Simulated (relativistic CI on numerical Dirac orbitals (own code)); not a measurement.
## Run report: Cu²⁺, relativistic CI calculation

System: Cu²⁺.
Method: charge-transfer multiplet model of a cubic metal-ligand cluster with up to 3 ligand holes, Slater and spin-orbit integrals from Dirac-Coulomb-Breit ions, Slater integrals scaled by 0.7 (relativistic CI on numerical Dirac orbitals, in-house).

Results in brief:

| quantity | value |
| --- | --- |
| outcome | converged |
| hardware | 1 CPU thread, shared host |
| CPU time | 2 s |

Input:
```
cluster ion=Cu2+ d9 ligand_holes=3 slater_scale=0.7
Delta=1.7 Udd=7.4 Upd=6.6 tenDq=1.2 tenDqL=0.5 Veg=1.75 Vt2g=-0.96 red=1
spectrum xas L2,3 T=300 lorentz=0.4 gauss=0.3
```

Launched within a batch (the task file carries these settings):
```bash
python <driver script> task.json out
```

The program writes its results to a structured record and prints no log; tables and figures of this report are taken from that record.

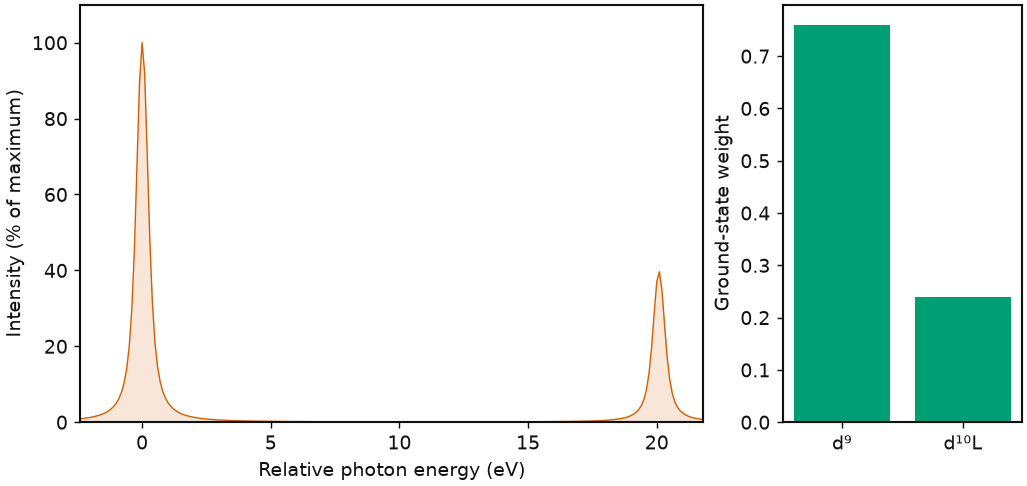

Fig. 1: L₂,₃ X-ray absorption of nominal Cu²⁺ (d⁹) with Δ = 1.7, U_dd = 7.4, U_pd = 6.6, 10Dq = 1.2 (ligand 0.5), V(eg) = 1.75, V(t2g) = −0.96 eV, final-state hopping scaled by 1. Charge-transfer multiplet model of a cubic metal–ligand cluster, up to 1 ligand hole (L), atomic integrals computed for Dirac–Coulomb–Breit ions and scaled by 0.7, 300 K, Voigt broadening (Lorentzian 0.4 eV, Gaussian 0.3 eV). Energies are counted from the highest peak in the lower part of the range. The main maxima lie at 0.0 eV (100) and 20.1 eV (40), heights in % of the largest. The features below about 12 eV belong to the L₃ edge, those above mostly to the L₂ edge. The ground state is 76 % d⁹ and 24 % d¹⁰L, with 9.24 d electrons and S = 0.50.
